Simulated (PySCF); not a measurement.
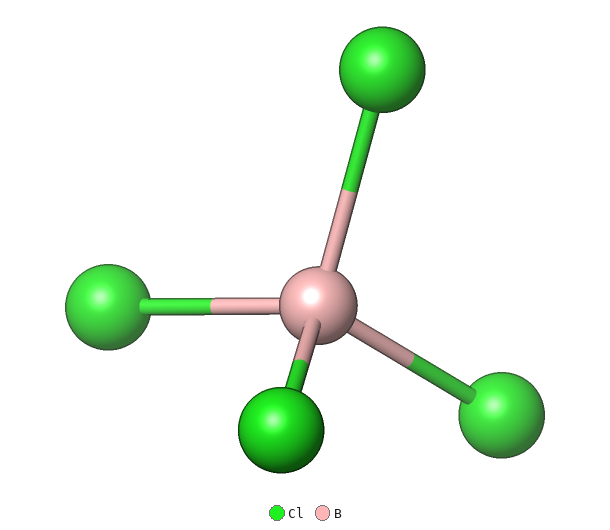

Charge −1, singlet. The computed structure is the end point of a PBE0-D3(BJ)/def2-SVP optimisation. No frequency run is at hand to confirm it as a minimum. Properties computed with B3LYP/def2-SVPD, gas phase (PySCF 2.14.0).

Computed properties:

The species is BCl4(-) (`Cl[B-](Cl)(Cl)Cl`).
- HOMO energy (Kohn–Sham orbital): −3.54 eV
- mean static polarisability: 82.5 bohr³

Time and hardware: the TDDFT B3LYP/def2-SVPD run behind this took 32 s of wall time on one thread of Intel Xeon Platinum 8488C. Shared host.
